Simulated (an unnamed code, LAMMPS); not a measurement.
# Amorphous Hg33S25Se8 (66 atoms) in motion, part 2 of 3

Wanted: a short trajectory of amorphous Hg33S25Se8 (66 atoms) with its pair distributions.

unnamed code; Kohn-Sham DFT, LDA, PAW (set soft_2), plane waves.

The cell: 33 Hg, 25 S and 8 Se. The quench rate of 30 K/ps is orders of magnitude faster than experiment. The starting topology of bonds comes from the classical model. The Brillouin zone is sampled at Γ only, in a cell whose shortest periodic width is 12 Å. No spin–orbit coupling is included.

So far: The structure; The classical run that made the cell; Dynamics started at 600 K.

**3. Dynamics started at 600 K (continued)**

Rows from the run:

| time (fs) | T (K) | potential (meV/atom) | conserved (meV/atom) |
| --- | --- | --- | --- |
| 0.0 | 600 | 0.0 | 0.00 |
| 6.0 | 584 | 2.1 | 0.00 |
| 12.0 | 581 | 2.4 | 0.00 |
| 18.0 | 594 | 0.8 | 0.00 |
| 26.0 | 633 | -4.1 | 0.00 |
| 32.0 | 674 | -9.3 | -0.01 |
| 38.0 | 718 | -15.0 | -0.02 |
| 44.0 | 757 | -20.2 | -0.03 |
| 50.0 | 783 | -23.9 | -0.03 |
| 56.0 | 796 | -26.3 | -0.02 |
| 62.0 | 808 | -28.8 | -0.02 |
| 68.0 | 823 | -32.0 | -0.06 |
| 76.0 | 790 | -29.9 | -0.12 |
| 82.0 | 745 | -25.8 | 0.10 |
| 88.0 | 843 | -40.6 | -0.13 |
| 94.0 | 921 | -53.2 | -0.13 |

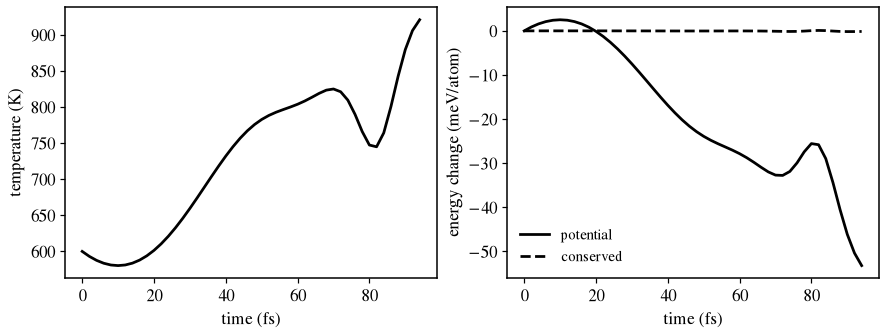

Temperature and energies against time.

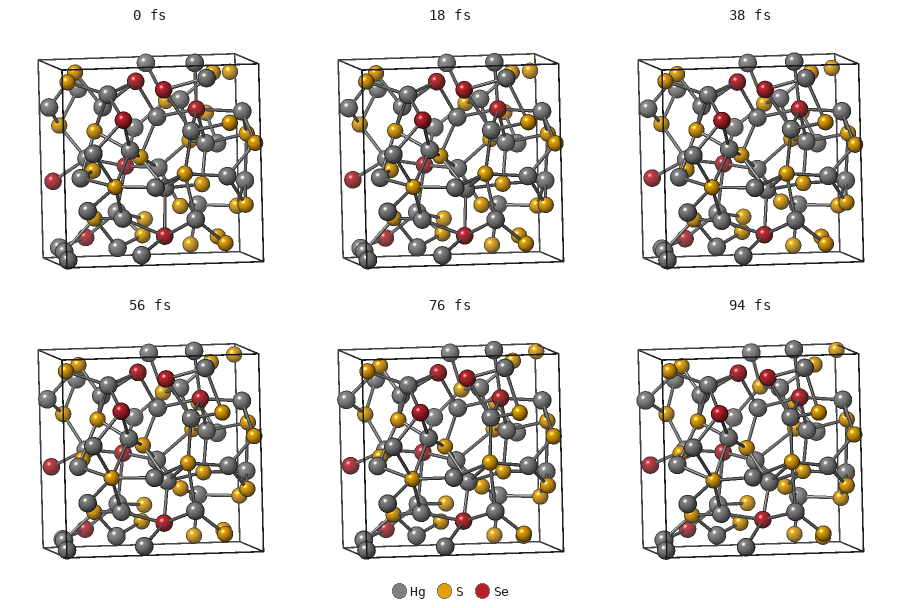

6 frames of the run. Bonds to atoms that aren't drawn are left out.

Mean square displacement from the first frame to the last: Hg 0.063 Å², S 0.27 Å², Se 0.12 Å².

Table of mean square displacement by time lag:

| time lag (fs) | Hg (Å²) | S (Å²) | Se (Å²) |
| --- | --- | --- | --- |
| 2.0 | 3.4e-5 | 2.5e-4 | 7.8e-5 |
| 4.0 | 1.4e-4 | 0.00101 | 3.1e-4 |
| 6.0 | 3.1e-4 | 0.00225 | 7.0e-4 |
| 8.0 | 5.5e-4 | 0.00398 | 0.00123 |
| 10.0 | 8.6e-4 | 0.00619 | 0.00192 |
| 12.0 | 0.00124 | 0.00886 | 0.00274 |
| 14.0 | 0.00168 | 0.0120 | 0.00371 |
| 16.0 | 0.00220 | 0.0156 | 0.00482 |
| 18.0 | 0.00278 | 0.0196 | 0.00606 |
| 20.0 | 0.00342 | 0.0240 | 0.00742 |
| 22.0 | 0.00414 | 0.0289 | 0.00892 |
| 24.0 | 0.00492 | 0.0342 | 0.0105 |
| 26.0 | 0.00576 | 0.0398 | 0.0123 |
| 28.0 | 0.00667 | 0.0458 | 0.0141 |
| 30.0 | 0.00765 | 0.0522 | 0.0161 |
| 32.0 | 0.00868 | 0.0589 | 0.0182 |
| 34.0 | 0.00978 | 0.0659 | 0.0203 |
| 36.0 | 0.0109 | 0.0731 | 0.0226 |
| 38.0 | 0.0122 | 0.0807 | 0.0250 |
| 40.0 | 0.0135 | 0.0884 | 0.0274 |
| 42.0 | 0.0148 | 0.0963 | 0.0300 |
| 44.0 | 0.0162 | 0.104 | 0.0326 |
| 46.0 | 0.0177 | 0.113 | 0.0353 |
| 48.0 | 0.0192 | 0.121 | 0.0381 |

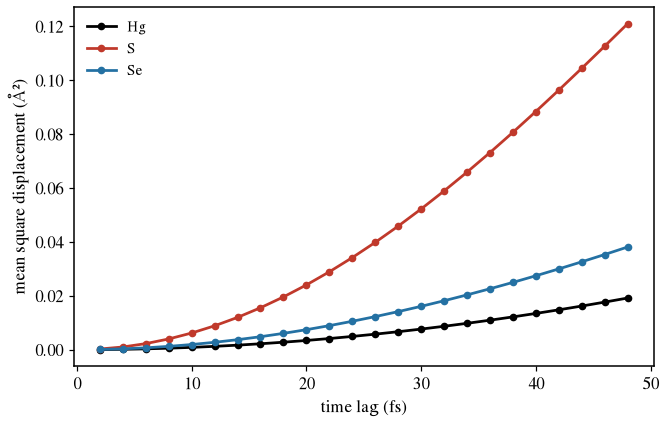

Mean square displacement against time lag.

Over the second half of 94 fs the temperature averages 809 K with swings of 43 K r.m.s. The conserved energy stays within 0.26 meV/atom, peak to peak. From first frame to last S has the largest mean square displacement, 0.27 Å² at the end; the farthest move is 0.88 Å. The mean temperature of 809 K lies well off the 600 K of the input, so the thermostat hasn't yet brought the run to equilibrium. The count of bonds goes from 130 in the first frame to 123 in the last, by one set of cutoffs: 9 pairs passed out of them and 2 came within. The run spans 0.09 ps, too short for its means to be equilibrium values.

**4. Structure statistics late in the run**

The g(r) is a mean over the second half; what follows it is taken at the last frame.

Density 7.67 g/cm³, 26.41 Å³ an atom.

Mean of 13 frames. Pair distribution functions g(r), in bins of 0.2 Å:

| r (Å) | total | Hg-Hg | Hg-S | Hg-Se | S-S | S-Se | Se-Se |
| --- | --- | --- | --- | --- | --- | --- | --- |
| 1.70 | 0.02 | 0.00 | 0.00 | 0.00 | 0.11 | 0.00 | 0.00 |
| 1.90 | 0.03 | 0.00 | 0.00 | 0.00 | 0.19 | 0.00 | 0.00 |
| 2.10 | 0.01 | 0.00 | 0.00 | 0.00 | 0.08 | 0.00 | 0.00 |
| 2.30 | 0.71 | 0.00 | 1.79 | 0.11 | 0.13 | 0.00 | 0.00 |
| 2.50 | 1.78 | 0.00 | 4.00 | 2.05 | 0.14 | 0.00 | 0.00 |
| 2.70 | 1.94 | 0.00 | 3.30 | 5.16 | 0.40 | 0.00 | 0.00 |
| 2.90 | 1.00 | 0.00 | 1.28 | 3.58 | 0.37 | 0.29 | 0.00 |
| 3.10 | 0.61 | 0.26 | 0.57 | 1.19 | 1.06 | 0.39 | 0.00 |
| 3.30 | 0.68 | 1.27 | 0.38 | 0.37 | 0.70 | 0.39 | 2.94 |
| 3.50 | 0.80 | 1.83 | 0.47 | 0.00 | 0.73 | 0.28 | 2.02 |
| 3.70 | 1.07 | 1.63 | 0.51 | 0.68 | 2.10 | 0.55 | 2.96 |
| 3.90 | 1.06 | 1.43 | 0.65 | 0.70 | 1.85 | 0.99 | 0.79 |
| 4.10 | 1.33 | 1.75 | 0.88 | 1.09 | 2.21 | 0.94 | 1.30 |
| 4.30 | 1.44 | 1.98 | 0.90 | 0.37 | 2.15 | 2.77 | 0.00 |
| 4.50 | 1.22 | 1.08 | 0.88 | 0.94 | 1.43 | 2.85 | 2.40 |
| 4.70 | 0.99 | 0.85 | 1.00 | 0.79 | 0.71 | 1.82 | 2.41 |
| 4.90 | 0.87 | 0.89 | 1.06 | 0.58 | 1.01 | 0.25 | 0.28 |
| 5.10 | 0.76 | 0.70 | 0.89 | 0.81 | 0.78 | 0.41 | 0.06 |
| 5.30 | 0.82 | 0.83 | 0.86 | 1.05 | 0.55 | 0.59 | 1.84 |
| 5.50 | 0.80 | 0.79 | 1.03 | 0.83 | 0.30 | 0.58 | 1.05 |
| 5.70 | 0.89 | 0.90 | 1.12 | 0.75 | 0.63 | 0.56 | 0.66 |
| 5.90 | 0.97 | 0.74 | 1.09 | 1.55 | 0.61 | 1.07 | 0.05 |

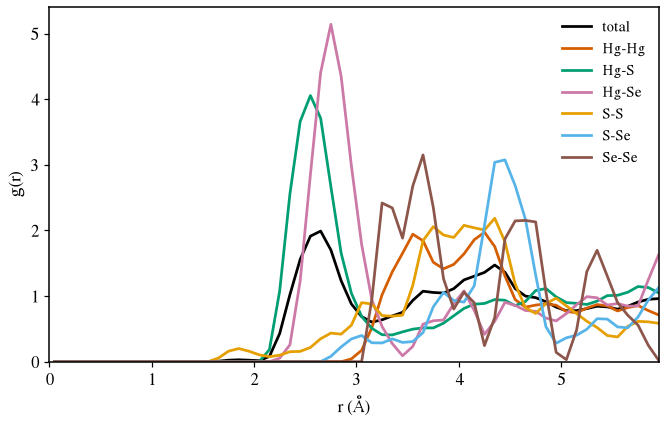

Pair distribution functions, lightly smoothed.

Bonds by pair of elements; cutoffs follow the first minimum of g(r), held within bounds set by covalent radii, and pairs that aren't listed don't count as bonded:

| pair A-B | cutoff (Å) | bonds | mean length (Å) | spread (Å) | shortest (Å) | B about A | A about B |
| --- | --- | --- | --- | --- | --- | --- | --- |
| Hg-S | 3.15 | 85 | 2.61 | 0.206 | 2.27 | 2.58 | 3.4 |
| Hg-Se | 3.35 | 36 | 2.79 | 0.201 | 2.36 | 1.09 | 4.5 |
| S-S | 2.37 | 2 | 2.18 | 0.15 | 2.02 | 0.16 | 0.16 |

How many atoms have how many bonded neighbours:

| element | mean | 3 | 4 | 5 | 6 |
| --- | --- | --- | --- | --- | --- |
| Hg | 3.67 | 13 | 18 | 2 | 0 |
| S | 3.56 | 14 | 9 | 1 | 1 |
| Se | 4.5 | 1 | 3 | 3 | 1 |

Bond angles (no mean is given where the spread exceeds 20°):

| angle | count | mean (°) | spread (°) |
| --- | --- | --- | --- |
| Hg-S-Hg | 112 | - | - |
| S-Hg-S | 82 | 108 | 19.8 |
| S-Hg-Se | 74 | 109 | 19.1 |
| Hg-Se-Hg | 66 | - | - |
| Se-Hg-Se | 11 | - | - |

Bond length by coordination (bonds to H left out):

| element | coordination | atoms | mean bond length (Å) |
| --- | --- | --- | --- |
| Hg | 3 | 13 | 2.60 |
| Hg | 4 | 18 | 2.69 |
| Hg | 5 | 2 | 2.74 |
| S | 3 | 14 | 2.51 |
| S | 4 | 9 | 2.63 |
| S | 5 | 1 | 2.67 |
| S | 6 | 1 | 2.81 |
| Se | 3 | 1 | 2.62 |
| Se | 4 | 3 | 2.76 |
| Se | 5 | 3 | 2.81 |
| Se | 6 | 1 | 2.90 |

Rings of the network by King's shortest-path rule, up to 12 atoms, one path for each pair of neighbours; H, halogens, alkali and alkaline-earth atoms are left out, and the last column divides by all other atoms, bonded or not:

| ring size (atoms) | rings | per network atom |
| --- | --- | --- |
| 4 | 20 | 0.303 |
| 5 | 3 | 0.045 |
| 6 | 45 | 0.682 |
| 7 | 5 | 0.076 |
| 8 | 55 | 0.833 |
| 9 | 1 | 0.015 |
| 10 | 9 | 0.136 |

By these cutoffs 55 % of Hg atoms have 4, 56 % of S atoms have 3 and 38 % of Se atoms have 4 and as many 5 bonded neighbours. Rings of 8 atoms are the most common (40 % of those counted); sizes run from 4 to 10.

Measured cost: 17 min on 4 threads of Arm Neoverse V2, shared host (unnamed code, dynamics of 47 steps, LDA, Hg33Se8S25, 66 atoms, k-mesh 1×1×1, cutoff 420 eV).

(Part 2 of 3 ends here.)

[Hosts, paths, dates, database ids (printed as entryN), source tags and the programs' standing remarks are cut or masked in the printed files.]
